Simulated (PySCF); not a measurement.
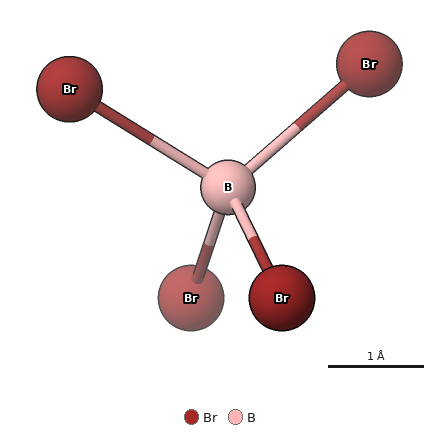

Fig. 1: The input geometry (ball-and-stick view, seen at an oblique angle). Bond lengths as drawn: B–Br 2.02 to 2.03 Å.

**Excited-state calculation of BBr4 (charge −1)**

System: BBr4, charge −1.
Method: TDDFT wB97X/def2-SVPD, vertical, gas phase, core orbitals frozen in the response (PySCF 2.14.0).

The geometry comes from this level: GFN2-xTB. It belongs to a series of runs on one base structure; here: wB97X/def2-SVPD; 6 states; conv 1e-11.

**The program's output**
```
final grid: 63504 points
cycle   1  E = -10320.5116554032  dE = -3.921e+00  |g| = 4.523e-01  |ddm| = 3.465e+00
cycle   2  E = -10320.5323688372  dE = -2.071e-02  |g| = 4.206e-01  |ddm| = 1.204e+00
cycle   3  E = -10320.5815418299  dE = -4.917e-02  |g| = 6.168e-02  |ddm| = 6.043e-01
cycle   4  E = -10320.5827023027  dE = -1.160e-03  |g| = 1.121e-02  |ddm| = 1.038e-01
cycle   5  E = -10320.5828215601  dE = -1.193e-04  |g| = 2.096e-03  |ddm| = 4.425e-02
cycle   6  E = -10320.5828241622  dE = -2.602e-06  |g| = 9.796e-04  |ddm| = 6.700e-03
cycle   7  E = -10320.5828244600  dE = -2.978e-07  |g| = 1.908e-04  |ddm| = 2.701e-03
cycle   8  E = -10320.5828244846  dE = -2.460e-08  |g| = 3.670e-05  |ddm| = 7.391e-04
cycle   9  E = -10320.5828244855  dE = -8.877e-10  |g| = 4.934e-06  |ddm| = 1.648e-04
cycle  10  E = -10320.5828244855  dE =  1.455e-11  |g| = 1.025e-06  |ddm| = 2.148e-05
cycle  11  E = -10320.5828244855  dE = -2.910e-11  |g| = 5.151e-07  |ddm| = 3.513e-06
cycle  12  E = -10320.5828244855  dE =  2.910e-11  |g| = 9.647e-08  |ddm| = 9.262e-07
cycle  13  E = -10320.5828244855  dE =  1.455e-11  |g| = 3.805e-08  |ddm| = 3.123e-07
cycle  14  E = -10320.5828244854  dE =  3.638e-12  |g| = 1.642e-08  |ddm| = 4.584e-08
converged SCF energy = -10320.5828244854

Static polarisability (au): isotropic 112.061, principal 112.036 112.069 112.078

Singlet excitations
state   eV       nm        f      main configurations
  1   6.4596    191.9   0.00000   H-1->L 0.40
  2   6.4604    191.9   0.00000   H->L 0.43, H->L+7 0.11
  3   6.4611    191.9   0.00000   H-2->L 0.45, H-2->L+7 0.10
  4   6.8279    181.6   0.13530   H-5->L 0.23, H->L+3 0.17, H-2->L+2 0.14
  5   6.8289    181.6   0.13539   H-4->L 0.20, H-1->L+3 0.16, H-2->L+1 0.12
  6   6.8294    181.5   0.13578   H-3->L 0.19, H-1->L+2 0.13, H->L+1 0.13

Triplet excitations (Tamm-Dancoff, eV): 6.1374 6.1387 6.1394 6.4520 6.4528
```

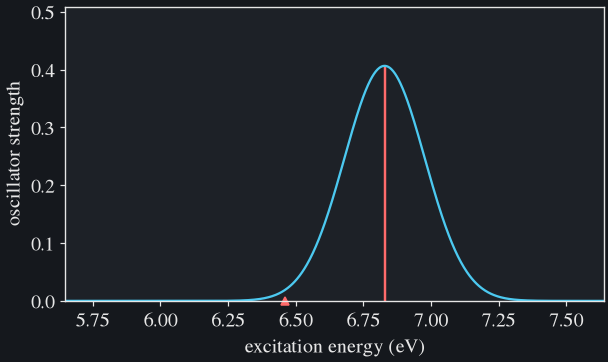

Fig. 2: Computed excitations as sticks (degenerate states added up, dark ones marked on the axis), with a Gaussian envelope of 0.35 eV full width at half maximum, scaled to the tallest. Of the 6 states the lowest lies at 6.46 eV (f = 0.000); the strongest line is at 6.83 eV, or 182 nm (f = 0.406, summed over 3 states that lie within 0.004 eV).

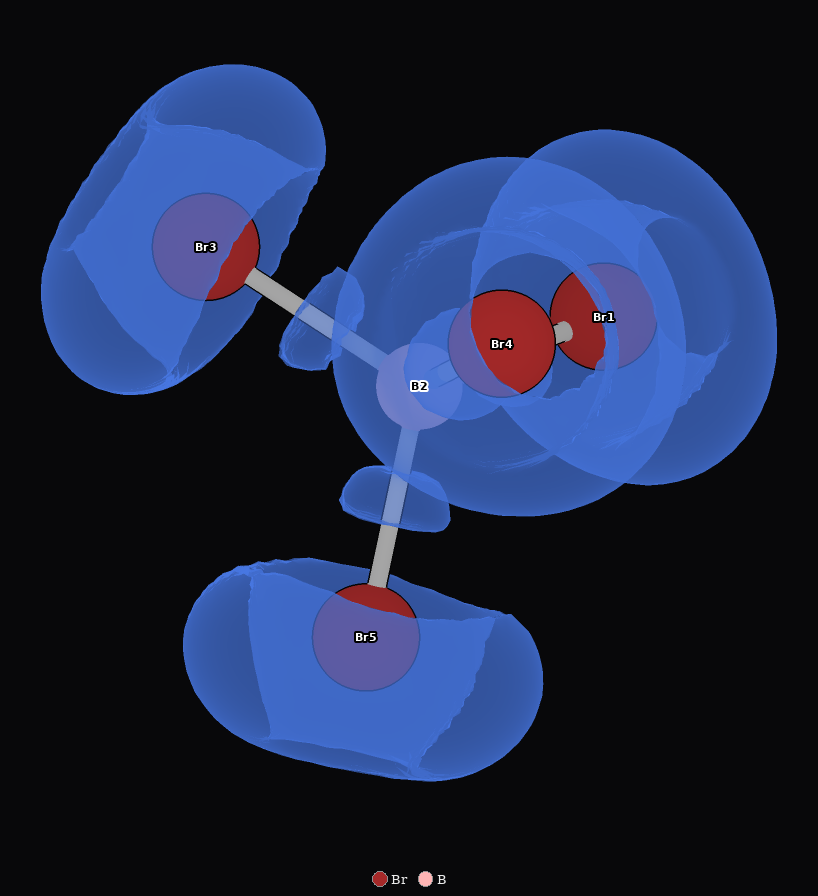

Fig. 3: Isosurface of the electron localisation function at 0.8 (blue), seen at a tilt. Core shells and regions of very low density are left out. Along the contacts the grid gives the following. B–Br (2.02 Å): the ELF peaks at about 0.90 between the atoms, which marks a polar covalent bond.

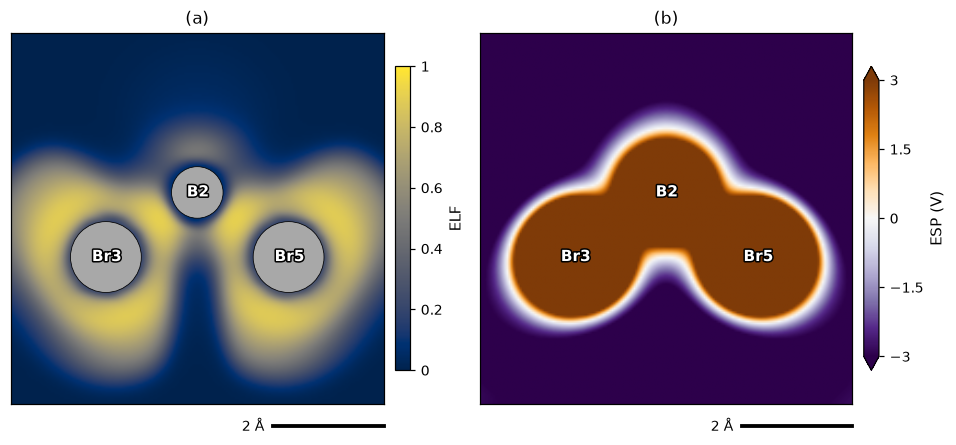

Fig. 4: (a) ELF; (b) molecular electrostatic potential on the plane of atoms Br3, B2 and Br5. Grey discs, where drawn, cover atomic cores. The plane passes through B and Br nuclei.

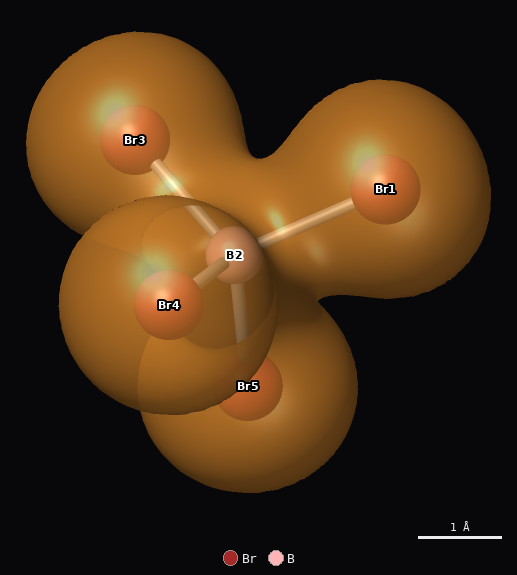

Fig. 5: Isosurface of the total electron density at 0.2 e/Å³ (orange), seen at a tilt. At this value the surface is in one piece. On the grid the lowest density along these lines, outside the cores, is 0.75 e/Å³ (B–Br, 2.02 Å).

This output came from the following input.

**The input**
```
{"job": {"kind": "uv", "xc": "wB97X", "basis": "def2-SVPD", "nstates": 6, "ntriplets": 5, "tda": false, "scf": {"conv": 1e-11}}, "charge": -1, "multiplicity": 1}
Br    -1.362446    -0.853086     1.226727
B      0.001420     0.000421    -0.003727
Br     1.481861     0.831183     1.102042
Br    -0.896002     1.435050    -1.114811
Br     0.783789    -1.410716    -1.227417
```

The first line tells a small driver script what to run in PySCF; the rest is the geometry in Å.

Run as:
```bash
OMP_NUM_THREADS=1 python <driver script> task.json out
```

**Results in brief**

| quantity | value |
| --- | --- |
| outcome | converged |
| total energy | −10320.582824 hartree |
| HOMO | −5.76 eV |
| LUMO | 4.62 eV |
| mean polarisability | 112.06 a.u. |
| lowest singlet excitation | 6.46 eV |
| hardware | 1 CPU thread, shared host |
| wall time | 53 s |
| peak memory | 0.93 GiB |

Settings noted for this run: wB97X/def2-SVPD; 6 states; conv 1e-11. Spin–orbit coupling is left out, which matters for the heavy atoms.

Hardware: one thread of Arm Neoverse V1. The machine was shared with other jobs.
